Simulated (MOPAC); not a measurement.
**Run report: C₂H₈OSi (charge +1), property calculation**

System: C₂H₈OSi, charge +1, multiplicity 2.
Method: PM6, unrestricted, COSMO solvent ethanol (MOPAC 23.2.5).

The geometry is that of the parent species in another charge or spin state. The geometry comes from this level: GFN2-xTB.

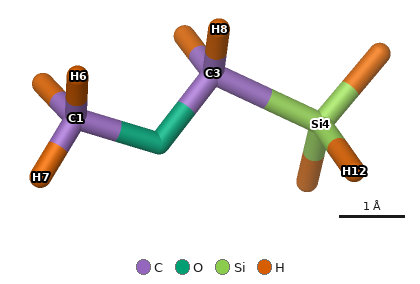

Fig. 1: The structure as given in the input (stick view, seen at a tilt; atoms are numbered from 1 in the order of the input).

## Input (job.mop)
```
PM6 EPS=24.9 DOUBLET PI MULLIK CHARGE=1 1SCF SHIFT=-5 ENPART SUPER ITRY=100 AUX(PRECISION=9) THREADS=1
properties of C2H8OSi

C     -0.253120 +1     1.955680 +1     0.335510 +1
O      0.161330 +1     0.637980 +1     0.572890 +1
C     -0.185620 +1    -0.257570 +1    -0.464560 +1
Si     0.474390 +1    -1.956410 +1     0.089570 +1
H     -1.344890 +1     2.016980 +1     0.235580 +1
H      0.203170 +1     2.356980 +1    -0.579300 +1
H      0.067070 +1     2.548060 +1     1.190810 +1
H      0.259980 +1     0.072920 +1    -1.414180 +1
H     -1.275180 +1    -0.261100 +1    -0.612540 +1
H      0.134570 +1    -2.930810 +1    -0.952640 +1
H     -0.165580 +1    -2.317770 +1     1.351960 +1
H      1.923860 +1    -1.864950 +1     0.246900 +1
```

Command:
```bash
mopac job.mop
```

## Log
```
MOPAC v23.2.5
PM6 CALCULATION RESULTS

 *  PM6        - The PM6 Hamiltonian to be used
 *  DOUBLET    - SPIN STATE DEFINED AS A DOUBLET
 *
 *
 *
 *                 CHARGE ON SYSTEM = +1
 *
 *
 *
 *  EPS=24.9   - USE COSMO IMPLICIT SOLVATION MODEL
 *  1SCF       - DO 1 SCF AND THEN STOP
 *  THREADS=1  - MULTI-THREADING NOT USED
 *  SHIFT      - A DAMPING FACTOR OF   -5.00 DEFINED
 *  ITRY=      - DO A MAXIMUM OF   100 ITERATIONS FOR SCF
 *  AUX        - OUTPUT AUXILIARY INFORMATION
 *  ENPART     - ENERGY TO BE PARTITIONED INTO COMPONENTS
 *  SUPER      - PRINT SUPERDELOCALIZABILITIES
 *  MULLIK     - THE MULLIKEN ANALYSIS TO BE PERFORMED
 *  PI         - BONDS MATRIX, SPLIT INTO SIGMA-PI-DELL COMPONENTS, TO BE PRINTED
PM6 EPS=24.9 DOUBLET PI MULLIK CHARGE=1 1SCF SHIFT=-5 ENPART SUPER ITRY=100 AUX(PRECISION=9) THREADS=1
 properties of C2H8OSi

   ATOM   CHEMICAL          X               Y               Z
  NUMBER   SYMBOL      (ANGSTROMS)     (ANGSTROMS)     (ANGSTROMS)

     1       C         -0.25312000  *   1.95568000  *   0.33551000  *
     2       O          0.16133000  *   0.63798000  *   0.57289000  *
     3       C         -0.18562000  *  -0.25757000  *  -0.46456000  *
     4      Si          0.47439000  *  -1.95641000  *   0.08957000  *
     5       H         -1.34489000  *   2.01698000  *   0.23558000  *
     6       H          0.20317000  *   2.35698000  *  -0.57930000  *
     7       H          0.06707000  *   2.54806000  *   1.19081000  *
     8       H          0.25998000  *   0.07292000  *  -1.41418000  *
     9       H         -1.27518000  *  -0.26110000  *  -0.61254000  *
    10       H          0.13457000  *  -2.93081000  *  -0.95264000  *
    11       H         -0.16558000  *  -2.31777000  *   1.35196000  *
    12       H          1.92386000  *  -1.86495000  *   0.24690000  *

          CARTESIAN COORDINATES

    NO.       ATOM           X           Y           Z

     1         C         -0.2531      1.9557      0.3355
     2         O          0.1613      0.6380      0.5729
     3         C         -0.1856     -0.2576     -0.4646
     4        Si          0.4744     -1.9564      0.0896
     5         H         -1.3449      2.0170      0.2356
     6         H          0.2032      2.3570     -0.5793
     7         H          0.0671      2.5481      1.1908
     8         H          0.2600      0.0729     -1.4142
     9         H         -1.2752     -0.2611     -0.6125
    10         H          0.1346     -2.9308     -0.9526
    11         H         -0.1656     -2.3178      1.3520
    12         H          1.9239     -1.8650      0.2469

           Empirical Formula: C2 H8 O Si  =    12 atoms

      MOLECULAR POINT GROUP   :   Cs

 DOUBLET STATE CALCULATION

          UHF CALCULATION, NO. OF ALPHA ELECTRONS =   13
                           NO. OF BETA  ELECTRONS =   12

 -------------------------------------------------------------------------------
 PM6 EPS=24.9 DOUBLET PI MULLIK CHARGE=1 1SCF SHIFT=-5 ENPART SUPER ITRY=100 AUX(PRECISION=9) THREADS=1
 properties of C2H8OSi

     1SCF WAS SPECIFIED, SO BFGS WAS NOT USED
     SCF FIELD WAS ACHIEVED

                              PM6 CALCULATION

          FINAL HEAT OF FORMATION =        114.28634 KCAL/MOL =     478.17403 KJ/MOL
          VAN DER WAALS AREA      =        128.68 SQUARE ANGSTROMS

          DIELECTRIC ENERGY       =         -2.47142 EV
          COSMO AREA              =        128.68 SQUARE ANGSTROMS
          COSMO VOLUME            =        117.03 CUBIC ANGSTROMS

          IONIZATION POTENTIAL    =         11.563388 EV
          ALPHA SOMO LUMO (EV)    =        -11.572 -0.758
          BETA  SOMO LUMO (EV)    =        -11.563 -3.300
          NO. OF ALPHA ELECTRONS  =         13
          NO. OF BETA  ELECTRONS  =         12
          MOLECULAR WEIGHT        =         76.1701         POINT GROUP:  Cs

          MOLECULAR DIMENSIONS (Angstroms)

            Atom       Atom       Distance
            H    10    H     7     5.88362
            H     5    H    12     3.52767
            H    11    H     6     3.36918

          SCF CALCULATIONS        =          2

          WALL-CLOCK TIME         =      0.008 SECONDS
          COMPUTATION TIME        =      0.013 SECONDS

   ATOM   CHEMICAL          X               Y               Z
  NUMBER   SYMBOL      (ANGSTROMS)     (ANGSTROMS)     (ANGSTROMS)

     1       C         -0.25312000  *   1.95568000  *   0.33551000  *
     2       O          0.16133000  *   0.63798000  *   0.57289000  *
     3       C         -0.18562000  *  -0.25757000  *  -0.46456000  *
     4      Si          0.47439000  *  -1.95641000  *   0.08957000  *
     5       H         -1.34489000  *   2.01698000  *   0.23558000  *
     6       H          0.20317000  *   2.35698000  *  -0.57930000  *
     7       H          0.06707000  *   2.54806000  *   1.19081000  *
     8       H          0.25998000  *   0.07292000  *  -1.41418000  *
     9       H         -1.27518000  *  -0.26110000  *  -0.61254000  *
    10       H          0.13457000  *  -2.93081000  *  -0.95264000  *
    11       H         -0.16558000  *  -2.31777000  *   1.35196000  *
    12       H          1.92386000  *  -1.86495000  *   0.24690000  *

                             CARTESIAN COORDINATES

   1    C       -0.253120000     1.955680000     0.335510000
   2    O        0.161330000     0.637980000     0.572890000
   3    C       -0.185620000    -0.257570000    -0.464560000
   4   Si        0.474390000    -1.956410000     0.089570000
   5    H       -1.344890000     2.016980000     0.235580000
   6    H        0.203170000     2.356980000    -0.579300000
   7    H        0.067070000     2.548060000     1.190810000
   8    H        0.259980000     0.072920000    -1.414180000
   9    H       -1.275180000    -0.261100000    -0.612540000
  10    H        0.134570000    -2.930810000    -0.952640000
  11    H       -0.165580000    -2.317770000     1.351960000
  12    H        1.923860000    -1.864950000     0.246900000

           Empirical Formula: C2 H8 O Si  =    12 atoms

      MOLECULAR POINT GROUP   :   Cs

          ALPHA EIGENVALUES
 -36.19269 -27.22041 -25.62354 -19.55376 -19.14238 -18.92075 -16.97938 -14.94611
 -14.22647 -13.45219 -12.06654 -11.63925 -11.57226  -0.75782   0.33293   1.00289
   1.06714   1.45917   1.52487   1.97426   2.30936   3.98079   4.29716   4.37734
   4.49482   4.68152   4.70632   5.07499   5.15327

           BETA EIGENVALUES
 -32.78708 -26.77693 -24.73987 -18.86931 -18.33282 -17.26786 -16.48010 -14.42967
 -13.74751 -12.00981 -11.63709 -11.56339  -3.30017  -0.01995   0.34003   1.01177
   1.13868   1.46892   1.71025   2.09055   2.76233   3.98569   4.44193   4.50805
   4.58270   4.67944   4.72141   5.13806   5.21247

           SUPERDELOCALIZABILITIES

 Mulliken electronegativity:       11.605756
 Parr & Pople absolute hardness:    0.033492
 Schuurmann MO shift alpha:       -11.605756

 Ehomo:                           -11.639248
 Elumo:                           -11.572265

  a   n        Dn(r)        De(r)   q(r) - Z(r)

  C   1    -0.253179    -1.311936    -4.329853
  O   2    -0.143186    -1.469780    -6.605076
  C   3    -1.680929    -3.515699    -4.441555
 Si   4   -25.723777   -26.663970    -2.703453

 Total:   -27.801071   -32.961385

  a   n        piS(r)

  C   1    -0.181308
  O   2    -0.103119
  C   3    -0.237166
 Si   4    -1.259257

 Total:    -1.780850

  a   n       homo-1         homo         lumo       lumo+1

  C   1     6.672200     0.127301     0.002864    25.923445
  O   2     3.612530     0.363049     0.051487    26.919623
  C   3    56.077686     0.741046     2.396656    28.794101
 Si   4    19.066029    42.897460    41.272265    16.225160

              NET ATOMIC CHARGES AND DIPOLE CONTRIBUTIONS

  ATOM NO.   TYPE          CHARGE      No. of ELECS.   s-Pop       p-Pop       d-Pop
    1          C          -0.397150        4.3972     1.12614     3.27101
    2          O           0.331601        5.6684     1.87486     3.79354
    3          C          -0.561159        4.5612     1.14971     3.41145
    4         Si           0.474867        3.5251     1.17857     1.80895     0.53761
    5          H           0.246268        0.7537     0.75373
    6          H           0.245517        0.7545     0.75448
    7          H           0.224473        0.7755     0.77553
    8          H           0.261857        0.7381     0.73814
    9          H           0.262226        0.7378     0.73777
   10          H          -0.027673        1.0277     1.02767
   11          H          -0.029903        1.0299     1.02990
   12          H          -0.030924        1.0309     1.03092
 DIPOLE           X         Y         Z       TOTAL
 POINT-CHG.    -1.174     3.752    -0.651     3.984
 HYBRID        -0.433     1.153    -0.331     1.275
 SUM           -1.607     4.904    -0.982     5.254

          ATOMIC ORBITAL ELECTRON POPULATIONS

     Atom    s        px        py        pz      x^2-y^2     xz        z^2       yz        xy
    1  C   1.12614   1.17814   0.86736   1.22552
    2  O   1.87486   1.25237   1.21679   1.32438
    3  C   1.14971   1.21618   1.14238   1.05289
    4 Si   1.17857   0.66192   0.47172   0.67531   0.15913   0.08237   0.11683   0.13082   0.04846
    5  H   0.75373
    6  H   0.75448
    7  H   0.77553
    8  H   0.73814
    9  H   0.73777
   10  H   1.02767
   11  H   1.02990
   12  H   1.03092

          SIGMA-PI BOND-ORDER MATRIX

                 S-SIGMA    P-SIGMA      P-PI     S-SIGMA    P-SIGMA      P-PI
                  C  1       C  1       C  1       O  2       O  2       O  2
------------------------------------------------------------------------------
 S-SIGMA  C  1   0.970279
 P-SIGMA  C  1   0.000000   2.683337
   P-PI   C  1   0.000000   0.000000   0.115683
 S-SIGMA  O  2   0.004786   0.068706   0.000465   0.160046
 P-SIGMA  O  2   0.159976   0.660228   0.000902   0.000000   1.645746
   P-PI   O  2   0.000756   0.015534   0.093590   0.000000   0.000000   0.262130
 S-SIGMA  C  3   0.000756   0.001184   0.004356   0.002101   0.148261   0.000763
 P-SIGMA  C  3   0.000035   0.015012   0.000228   0.071467   0.665423   0.019259
   P-PI   C  3   0.005251   0.001959   0.008832   0.003796   0.002470   0.093162
 S-SIGMA Si  4   0.000515   0.001798   0.000015   0.000000   0.000143   0.000212
 P-SIGMA Si  4   0.002145   0.003708   0.000051   0.003650   0.006299   0.003639
   P-PI  Si  4   0.000083   0.000812   0.000053   0.000004   0.000419   0.000943
 D-SIGMA Si  4   0.000000   0.000000   0.000000   0.000000   0.000000   0.000000
   D-PI  Si  4   0.000000   0.000000   0.000000   0.000000   0.000000   0.000000
  D-DELL Si  4   0.000000   0.000000   0.000000   0.000000   0.000000   0.000000
 S-SIGMA  H  5   0.263395   0.624796   0.001060   0.000669   0.000060   0.008946
 S-SIGMA  H  6   0.263314   0.625398   0.001066   0.000674   0.000056   0.008917
 S-SIGMA  H  7   0.268708   0.660824   0.002202   0.000300   0.000060   0.000781
 S-SIGMA  H  8   0.000124   0.000511   0.001300   0.000708   0.000319   0.007308
 S-SIGMA  H  9   0.000127   0.000513   0.001294   0.000714   0.000314   0.007254
 S-SIGMA  H 10   0.000293   0.002352   0.000269   0.001911   0.000732   0.000964
 S-SIGMA  H 11   0.000008   0.000000   0.000001   0.000048   0.000043   0.000051
 S-SIGMA  H 12   0.000008   0.000000   0.000000   0.000045   0.000043   0.000049

                 S-SIGMA    P-SIGMA      P-PI     S-SIGMA    P-SIGMA      P-PI
                  C  3       C  3       C  3      Si  4      Si  4      Si  4
------------------------------------------------------------------------------
 S-SIGMA  C  3   0.902653
 P-SIGMA  C  3   0.000000   2.400704
   P-PI   C  3   0.000000   0.000000   0.142862
 S-SIGMA Si  4   0.039673   0.107647   0.000155   0.952586
 P-SIGMA Si  4   0.203118   0.254041   0.000017   0.000000   2.133790
   P-PI  Si  4   0.000000   0.000071   0.018933   0.000000   0.000000   0.030156
 D-SIGMA Si  4   0.000000   0.000000   0.000000   0.000000   0.000000   0.000000
   D-PI  Si  4   0.000000   0.000000   0.000000   0.000000   0.000000   0.000000
  D-DELL Si  4   0.000000   0.000000   0.000000   0.000000   0.000000   0.000000
 S-SIGMA  H  5   0.000121   0.000283   0.001554   0.000007   0.000124   0.000035
 S-SIGMA  H  6   0.000121   0.000292   0.001541   0.000007   0.000129   0.000035
 S-SIGMA  H  7   0.002431   0.011782   0.000208   0.000023   0.000000   0.000062
 S-SIGMA  H  8   0.246514   0.619136   0.000642   0.000486   0.007326   0.000794
 S-SIGMA  H  9   0.246592   0.619179   0.000639   0.000488   0.007289   0.000796
 S-SIGMA  H 10   0.003680   0.001441   0.002114   0.266194   0.552814   0.002443
 S-SIGMA  H 11   0.001497   0.007749   0.000815   0.267610   0.543892   0.002337
 S-SIGMA  H 12   0.001486   0.007658   0.000773   0.267612   0.545545   0.002335

                 D-SIGMA      D-PI      D-DELL    S-SIGMA    S-SIGMA    S-SIGMA
                 Si  4      Si  4      Si  4       H  5       H  6       H  7
------------------------------------------------------------------------------
 D-SIGMA Si  4   0.000000
   D-PI  Si  4   0.000000   0.000000
  D-DELL Si  4   0.000000   0.000000   0.000000
 S-SIGMA  H  5   0.000000   0.000000   0.000000   0.906344
 S-SIGMA  H  6   0.000000   0.000000   0.000000   0.003549   0.906830
 S-SIGMA  H  7   0.000000   0.000000   0.000000   0.000780   0.000769   0.949139
 S-SIGMA  H  8   0.000000   0.000000   0.000000   0.000951   0.000009   0.000038
 S-SIGMA  H  9   0.000000   0.000000   0.000000   0.000008   0.000947   0.000040
 S-SIGMA  H 10   0.000000   0.000000   0.000000   0.000004   0.000003   0.000130
 S-SIGMA  H 11   0.000000   0.000000   0.000000   0.000000   0.000002   0.000000
 S-SIGMA  H 12   0.000000   0.000000   0.000000   0.000002   0.000000   0.000000

                 S-SIGMA    S-SIGMA    S-SIGMA    S-SIGMA    S-SIGMA
                  H  8       H  9       H 10       H 11       H 12
------------------------------------------------------------------
 S-SIGMA  H  8   0.893043
 S-SIGMA  H  9   0.005892   0.893084
 S-SIGMA  H 10   0.000010   0.000011   0.853638
 S-SIGMA  H 11   0.000974   0.000001   0.009213   0.843857
 S-SIGMA  H 12   0.000000   0.000984   0.009061   0.009615   0.845220

                    (SZ)    =    0.500000
                    (S**2)  =    0.767934

          ATOMIC ORBITAL SPIN POPULATIONS

    Atom   Total    s     px     py     pz   x^2-y^2  xz     z^2    yz     xy
         Atomic
    1  C -0.0672 -0.011  0.012 -0.065 -0.003
    2  O  0.9377  0.018  0.603  0.097  0.220
    3  C -0.0717 -0.008  0.017 -0.049 -0.032
    4 Si  0.0038  0.001  0.001  0.002  0.001  0.000  0.000  0.000 -0.001 -0.000
    5  H  0.0510  0.051
    6  H  0.0509  0.051
    7  H  0.0036  0.004
    8  H  0.0475  0.047
    9  H  0.0471  0.047
   10  H -0.0025 -0.003
   11  H -0.0001 -0.000
   12  H -0.0001 -0.000

            For more detail of energy partitioning, add keyword 'LARGE'

                    Total contribution from hydrogen bonds:         0.000 disp.:    0.000 Tot:     0.000 kcal/mol

***  SUMMARY OF ENERGY PARTITION  ***
 ---------------------------------------
     ONE-CENTER TERMS

 ELECTRON-NUCLEAR  (ONE-ELECTRON)         -980.8994 EV
 ELECTRON-ELECTRON (TWO-ELECTRON)          394.3259 EV

 TOTAL OF ONE-CENTER TERMS                -586.5735 EV
 ---------------------------------------
     TWO-CENTER TERMS

 RESONANCE ENERGY                         -121.5976 EV
 EXCHANGE ENERGY                           -51.2877 EV

 EXCHANGE + RESONANCE ENERGY:             -172.8853 EV

 ELECTRON-ELECTRON REPULSION              1458.5963 EV
 ELECTRON-NUCLEAR ATTRACTION             -3078.2142 EV
 NUCLEAR-NUCLEAR REPULSION                1670.3910 EV

 TOTAL ELECTROSTATIC INTERACTION            50.7731 EV

 GRAND TOTAL OF TWO-CENTER TERMS          -122.1122 EV
 ---------------------------------------
 ETOT (EONE + ETWO)                       -708.6858 EV

           MULLIKEN POPULATION ANALYSIS

        MULLIKEN POPULATIONS AND CHARGES

      NO.  ATOM   POPULATION      CHARGE
        1    C     4.566699     -0.566699
        2    O     5.706960      0.293040
        3    C     4.797339     -0.797339
        4   Si     3.315369      0.684631
        5    H     0.692480      0.307520
        6    H     0.693431      0.306569
        7    H     0.710845      0.289155
        8    H     0.686383      0.313617
        9    H     0.685796      0.314204
       10    H     1.047510     -0.047510
       11    H     1.047906     -0.047906
       12    H     1.049281     -0.049281

 *                    *
 * JOB ENDED NORMALLY *
 *                    *

 TOTAL JOB TIME:             0.02 SECONDS

 == MOPAC DONE ==
```

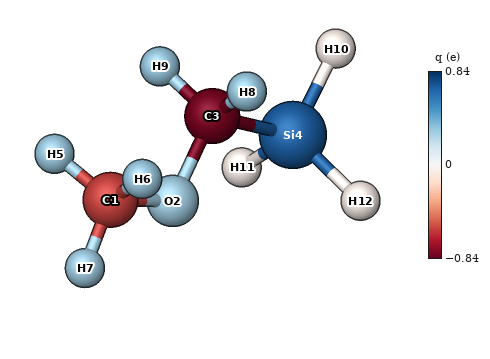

Fig. 2: Mulliken charges, as the colour of each atom (ball-and-stick view, seen at a tilt; atoms are numbered from 1 in the order of the input). By element: C −0.80 to −0.57, O +0.29, Si +0.68 and H −0.05 to +0.31 e.

## Key numbers

```csv
quantity,value
outcome,converged
heat of formation,114.29 kcal/mol
basis functions,29
⟨S²⟩,0.768
hardware,"1 thread of Intel Xeon (Sapphire Rapids), 128 GiB of memory available, shared host"
peak memory,0.071 GiB
```

## Remarks

MOPAC's energies along a path are heats of formation.
